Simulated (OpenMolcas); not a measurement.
# Single-point calculation of CH$_{6}$O$_{2}$Si (part 1 of 4)

CH$_{6}$O$_{2}$Si, SMILES C[SiH](O)O, computed with CASSCF/ANO-XS-VDZ, DKH2 (OpenMolcas 26.06).

The geometry comes from this level: PBE0-D4/def2-TZVP.

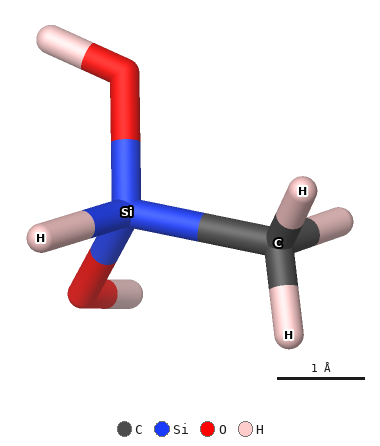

Figure 1. The structure as given in the input (stick view, seen at a tilt).

## Key numbers

```json
{"quantity": "outcome", "value": "converged"}
{"quantity": "total energy", "value": "−480.708004 hartree"}
{"quantity": "CASSCF energy", "value": "−480.708004 hartree"}
{"quantity": "basis functions", "value": "52"}
{"quantity": "hardware", "value": "1 thread of Intel Xeon @ 2.50GHz (Skylake/Cascade Lake), 160 GiB of memory available, shared host"}
{"quantity": "wall time", "value": "5.7 s"}
{"quantity": "peak memory", "value": "0.37 GiB"}
```

## Notes

Further notes kept with the run: an active orbital turned away from the chosen space.

## The input
```
* CH6O2Si CASSCF
&GATEWAY
COORD
10
angstrom
C       -1.293000       0.347800      -0.146400
Si       0.517500       0.180000       0.206800
O        0.650400      -1.156000       1.160800
O        1.425000       0.058500      -1.161600
H       -1.681100      -0.549800      -0.635600
H       -1.853400       0.489100       0.780800
H       -1.484400       1.203800      -0.797400
H        1.088600       1.369900       0.884700
H        1.521500      -1.366900       1.499800
H        1.192100      -0.627600      -1.788900
BASIS
ANO-XS-MB
GROUP
NoSym
&SEWARD
RELATIVISTIC
R02E00
&RASSCF
FILEORB
$CurrDir/step1.ScfOrb
SPIN
1
NACTEL
2 0 0
INACTIVE
20
RAS2
2
ORBLISTING
Nothing
>>> COPY $Project.RunFile RUNFIL1
>>> COPY $Project.RasOrb INPORB
&GATEWAY
COORD
10
angstrom
C       -1.293000       0.347800      -0.146400
Si       0.517500       0.180000       0.206800
O        0.650400      -1.156000       1.160800
O        1.425000       0.058500      -1.161600
H       -1.681100      -0.549800      -0.635600
H       -1.853400       0.489100       0.780800
H       -1.484400       1.203800      -0.797400
H        1.088600       1.369900       0.884700
H        1.521500      -1.366900       1.499800
H        1.192100      -0.627600      -1.788900
BASIS
ANO-XS-VDZ
GROUP
NoSym
RICD
&SEWARD
RELATIVISTIC
R02E00
>>> COPY $Project.RunFile RUNFIL2
&EXPBAS
&RASSCF
FILEORB
$Project.ExpOrb
SPIN
1
NACTEL
2 0 0
INACTIVE
20
RAS2
2
ORBLISTING
NoCore
```

Run as:
```bash
export MOLCAS_MEM=1860
pymolcas step2.input > step2.log
```

## Log
```
--- Start Module: gateway ---

                                              &GATEWAY

                       available to each process: 1.9 GB of memory, 1 thread

++    Symmetry information:
      ---------------------

                    Character Table for C1

                             E
                    a        1  x, y, xy, Rz, z, xz, Ry, yz, Rx, I
--

++    Basis set information:
      ----------------------

      Basis set label: C.ANO-XS...2S1P.

      Electronic valence basis set:
      ------------------
      Associated Effective Charge   6.000000 au
      Associated Actual Charge      6.000000 au
      Nuclear Model: Finite nucleus - Gaussian distribution
        Gaussian exponent, Xi/bohr**(-2):  6.80775E+08

      Shell  nPrim  nBasis  Cartesian Spherical Contaminant
         s       8       2        X
         p       4       1        X

      Basis set label: SI.ANO-XS...3S2P.

      Electronic valence basis set:
      ------------------
      Associated Effective Charge  14.000000 au
      Associated Actual Charge     14.000000 au
      Nuclear Model: Finite nucleus - Gaussian distribution
        Gaussian exponent, Xi/bohr**(-2):  4.34677E+08

      Shell  nPrim  nBasis  Cartesian Spherical Contaminant
         s      11       3        X
         p       7       2        X

      Basis set label: O.ANO-XS...2S1P.

      Electronic valence basis set:
      ------------------
      Associated Effective Charge   8.000000 au
      Associated Actual Charge      8.000000 au
      Nuclear Model: Finite nucleus - Gaussian distribution
        Gaussian exponent, Xi/bohr**(-2):  5.86314E+08

      Shell  nPrim  nBasis  Cartesian Spherical Contaminant
         s       8       2        X
         p       4       1        X

      Basis set label: H.ANO-XS...1S.

      Electronic valence basis set:
      ------------------
      Associated Effective Charge   1.000000 au
      Associated Actual Charge      1.000000 au
      Nuclear Model: Finite nucleus - Gaussian distribution
        Gaussian exponent, Xi/bohr**(-2):  2.12482E+09

      Shell  nPrim  nBasis  Cartesian Spherical Contaminant
         s       4       1        X
--

++    Molecular structure info:
      -------------------------

                    ************************************************
                    **** Cartesian Coordinates / bohr, angstrom ****
                    ************************************************

     Center  Label                x              y              z                     x              y              z
        1      C1              -2.443416       0.657247      -0.276656             -1.293000       0.347800      -0.146400
        2      SI2              0.977933       0.340151       0.390795              0.517500       0.180000       0.206800
        3      O3               1.229078      -2.184523       2.193594              0.650400      -1.156000       1.160800
        4      O4               2.692860       0.110549      -2.195106              1.425000       0.058500      -1.161600
        5      H5              -3.176819      -1.038971      -1.201110             -1.681100      -0.549800      -0.635600
        6      H6              -3.502418       0.924265       1.475498             -1.853400       0.489100       0.780800
        7      H7              -2.805109       2.274852      -1.506868             -1.484400       1.203800      -0.797400
        8      H8               2.057156       2.588736       1.671841              1.088600       1.369900       0.884700
        9      H9               2.875218      -2.583067       2.834211              1.521500      -1.366900       1.499800
       10      H10              2.252743      -1.185992      -3.380531              1.192100      -0.627600      -1.788900

                    ***************************************
                    *    InterNuclear Distances / bohr    *
                    ***************************************

               1 C1            2 SI2           3 O3            4 O4            5 H5            6 H6
    1 C1       0.000000
    2 SI2      3.500239        0.000000
    3 O3       5.259753        3.112416        0.000000
    4 O4       5.510050        3.111362        5.164368        0.000000
    5 H5       2.066313        4.658122        5.678752        6.063213        0.000000
    6 H6       2.064662        4.646646        5.706775        7.246857        3.335348        0.000000
    7 H7       2.064193        4.653559        7.060745        5.948575        3.348594        3.347362
    8 H8       5.270905        2.803914        4.872571        4.636680        6.986315        5.806710
    9 H9       6.961680        4.256192        1.810802        5.708139        7.436074        7.404170
   10 H10      5.923299        4.263467        5.754635        1.811065        5.852489        7.820235

               7 H7            8 H8            9 H9           10 H10
    7 H7       0.000000
    8 H8       5.817588        0.000000
    9 H9       8.643522        5.363569        0.000000
   10 H10      6.408582        6.309777        6.400181        0.000000

                    *******************************************
                    *    InterNuclear Distances / angstrom    *
                    *******************************************

               1 C1            2 SI2           3 O3            4 O4            5 H5            6 H6
    1 C1       0.000000
    2 SI2      1.852247        0.000000
    3 O3       2.783341        1.647020        0.000000
    4 O4       2.915793        1.646462        2.732866        0.000000
    5 H5       1.093446        2.464972        3.005066        3.208514        0.000000
    6 H6       1.092572        2.458899        3.019895        3.834872        1.764990        0.000000
    7 H7       1.092324        2.462557        3.736385        3.147850        1.772000        1.771348
    8 H8       2.789243        1.483767        2.578453        2.453626        3.696999        3.072779
    9 H9       3.683963        2.252280        0.958235        3.020617        3.935001        3.918118
   10 H10      3.134475        2.256130        3.045222        0.958374        3.097004        4.138290

               7 H7            8 H8            9 H9           10 H10
    7 H7       0.000000
    8 H8       3.078535        0.000000
    9 H9       4.573955        2.838278        0.000000
   10 H10      3.391276        3.338990        3.386830        0.000000

                    **************************************
                    *    Valence Bond Angles / degree    *
                    **************************************
                          Atom centers                 Phi
                      5 H5       1 C1       6 H6       107.69
                      5 H5       1 C1       7 H7       108.33
                      6 H6       1 C1       7 H7       108.33
--

            Nuclear Potential Energy            183.96437167 au

--- Stop Module: gateway /rc=_RC_ALL_IS_WELL_ ---

--- Start Module: seward ---

                                              &SEWARD

                       available to each process: 1.9 GB of memory, 1 thread

               SEWARD will generate:
                  Multipole Moment integrals up to order  2
                  Kinetic Energy integrals
                  Nuclear Attraction integrals (finite nuclei - Gaussian type)
                  One-Electron Hamiltonian integrals
                  Velocity integrals
                  Relativistic Douglas-Kroll-Hess integrals:
                    - Parametrization         : EXP
                    - DKH order of Hamiltonian: 2
                    - DKH order of Properties : 0
                         - multipole moment operators
                         - electric potential operators
                         - contact operators
                  Orbital angular momentum around (  0.7493  -0.1895   0.0959 )
                  Velocity quadrupole around (  0.7493  -0.1895   0.0959 )
                  Two-Electron Repulsion integrals

                   Integrals are discarded if absolute value <: 1.00E-14
                   Integral cutoff threshold is set to       <: 1.00E-16

            Nuclear Potential Energy            183.96437167 au

      Basis set specifications :
      Symmetry species         a
      Basis functions           30

--- Stop Module: seward /rc=_RC_ALL_IS_WELL_ ---
--- Module seward spent 1 second ---

--- Start Module: rasscf ---

                                              &RASSCF

                       available to each process: 1.9 GB of memory, 1 thread

      Header of the ONEINT file:
      --------------------------

      OrdInt status: non-squared

      Cartesian coordinates in angstrom:
      -----------------------------------------------------
      No.  Label        X            Y            Z
      -----------------------------------------------------
       1   C1        -1.29300000   0.34780000  -0.14640000
       2   SI2        0.51750000   0.18000000   0.20680000
       3   O3         0.65040000  -1.15600000   1.16080000
       4   O4         1.42500000   0.05850000  -1.16160000
       5   H5        -1.68110000  -0.54980000  -0.63560000
       6   H6        -1.85340000   0.48910000   0.78080000
       7   H7        -1.48440000   1.20380000  -0.79740000
       8   H8         1.08860000   1.36990000   0.88470000
       9   H9         1.52150000  -1.36690000   1.49980000
      10   H10        1.19210000  -0.62760000  -1.78890000
      -----------------------------------------------------
      Nuclear repulsion energy =  183.96437167

++    Wave function specifications:
      -----------------------------

      Number of closed shell electrons          40
      Number of electrons in active shells       2
      Max number of holes in RAS1 space          0
      Max nr of electrons in RAS3 space          0
      Number of inactive orbitals               20
      Number of active orbitals                  2
      Number of secondary orbitals               8
      Spin quantum number                      0.0
      State symmetry                             1
--

++    Orbital specifications:
      -----------------------

      Symmetry species                           1
                                                 a
      Frozen orbitals                            0
      Inactive orbitals                         20
      Active orbitals                            2
      RAS1 orbitals                              0
      RAS2 orbitals                              2
      RAS3 orbitals                              0
      Secondary orbitals                         8
      Deleted orbitals                           0
      Number of basis functions                 30
--

++    CI expansion specifications:
      ----------------------------

      Number of CSFs                             3
      Number of spin combinations                3
      Number of determinants                     4
      Number of root(s) required                 1
      Root chosen for geometry opt.              1
      CI root used                               1

      highest root included in the CI            1
      max. size of the explicit Hamiltonian      3
--

++    Optimization specifications:
      ----------------------------

      RASSCF algorithm: Conventional
      Maximum number of macro iterations       200
      Maximum number of SX iterations          100
      Threshold for RASSCF energy            1.000E-08
      Threshold for max MO rotation          1.000E-01
      Threshold for max BLB element          1.000E-04
      Level shift parameter                  5.000E-01
      Make Quasi-Newton update
--

      The MO-coefficients are taken from the file:
      step1.ScfOrb
      Title: SCF orbitals

      Total molecular charge    0.00

      ************************************************************************************************************************
      *                                            Wave function control section                                             *
      ************************************************************************************************************************

                                         RASSCF iterations: Energy and convergence statistics
                                         ----------------------------------------------------

          iter iter root      energy       change     param      element    value   shift minimum  type update hh:mm:ss
 Nr of preliminary CI iterations:   1
        1   1    7    1  -480.44355860    0.00E+00  -2.41E-01*  22  24 1  9.18E-05   0.00   0.00    SX    NO    0:00:00
        2   1    6    1  -480.44390685   -3.48E-04* -4.58E-01*  22  24 1  6.68E-04*  0.00   0.00    SX    NO    0:00:00
        3   1    7    1  -480.44537316   -1.47E-03*  1.23E-01*  21  25 1  2.35E-03*  0.00   0.00    SX    NO    0:00:00
        4   1    7    1  -480.44626250   -8.89E-04*  1.56E-01*  21  25 1  1.87E-03*  0.00   0.00    SX    NO    0:00:00
        5   1    7    1  -480.44830657   -2.04E-03*  1.27E-01*  21  25 1  2.66E-03*  0.00   2.50    LS   YES    0:00:00
        6   1    7    1  -480.45054017   -2.23E-03* -2.31E-01*  22  25 1 -3.17E-03*  0.00   2.50    QN   YES    0:00:00
        7   1    7    1  -480.45160925   -1.07E-03*  7.35E-02   21  24 1  5.68E-03*  0.00   0.69    QN   YES    0:00:00
        8   1    7    1  -480.45198453   -3.75E-04*  2.07E-02   21  24 1  4.33E-03*  0.00   1.10    QN   YES    0:00:00
        9   1    7    1  -480.45170077    2.84E-04*  1.70E-01*  21  24 1  4.52E-03*  0.00  -0.50    QN   YES    0:00:00
       10   1    7    1  -480.45414500   -2.44E-03* -1.14E-01*  19  21 1  2.54E-03*  0.00   1.62    QN   YES    0:00:00
       11   1    6    1  -480.45505589   -9.11E-04*  3.41E-02   19  22 1  1.74E-03*  0.00   1.00    QN   YES    0:00:00
       12   1    6    1  -480.45526491   -2.09E-04*  2.84E-02   19  22 1  1.33E-03*  0.00   1.92    LS   YES    0:00:00
       13   1    6    1  -480.45532884   -6.39E-05* -6.07E-03   19  22 1  1.01E-03*  0.00   1.12    QN   YES    0:00:00
       14   1    5    1  -480.45533552   -6.68E-06* -2.41E-03   19  22 1  2.93E-04*  0.00   1.33    QN   YES    0:00:00
       15   1    4    1  -480.45533627   -7.48E-07*  6.76E-04   21  23 1 -7.21E-05   0.00   1.11    QN   YES    0:00:00
       16   1    4    1  -480.45533632   -4.46E-08*  3.34E-04   18  22 1  2.60E-05   0.00   1.41    QN   YES    0:00:00
       17   1    4    1  -480.45533632   -7.97E-09  -3.34E-05   21  25 1 -7.76E-06   0.00   1.08    QN   YES    0:00:00
      Convergence after 17 iterations
       18   1    4    1  -480.45533633   -3.33E-10  -3.34E-05   21  25 1 -1.88E-06   0.00   1.08    QN   YES    0:00:00

      ************************************************************************************************************************
                                                      Wave function printout:
                       occupation of active orbitals, and spin coupling of open shells (u,d: Spin up or down)
      ************************************************************************************************************************

      Note: transformation to natural orbitals
      has been made, which may change the order of the CSFs.

      printout of CI-coefficients larger than  0.05 for root  1
      energy=    -480.455336
      conf/sym  11     Coeff  Weight
             1  20   0.99491 0.98985
             3  02  -0.10076 0.01015

      Natural orbitals and occupation numbers for root  1
      sym 1:   1.979693   0.020307

      ************************************************************************************************************************
      *                                                    Final results                                                     *
      ************************************************************************************************************************

++    Final optimization conditions:
      ------------------------------

      Average CI energy                            -480.45533633
      RASSCF energy for state  1                   -480.45533633
      Super-CI energy                                -0.00000000
      RASSCF energy change                           -0.00000000
      Max change in MO coefficients              -5.060E-05
      Max non-diagonal density matrix element    -3.341E-05
      Maximum BLB matrix element                 -1.878E-06
      (orbital pair  21,  25 in symmetry   1)
      Norm of electronic gradient            5.508E-06
--

      Final state energy(ies):
      ------------------------

::    RASSCF root number  1 Total energy:   -480.45533633
      Von Neumann Entropy (Root   1) =  0.08181
```
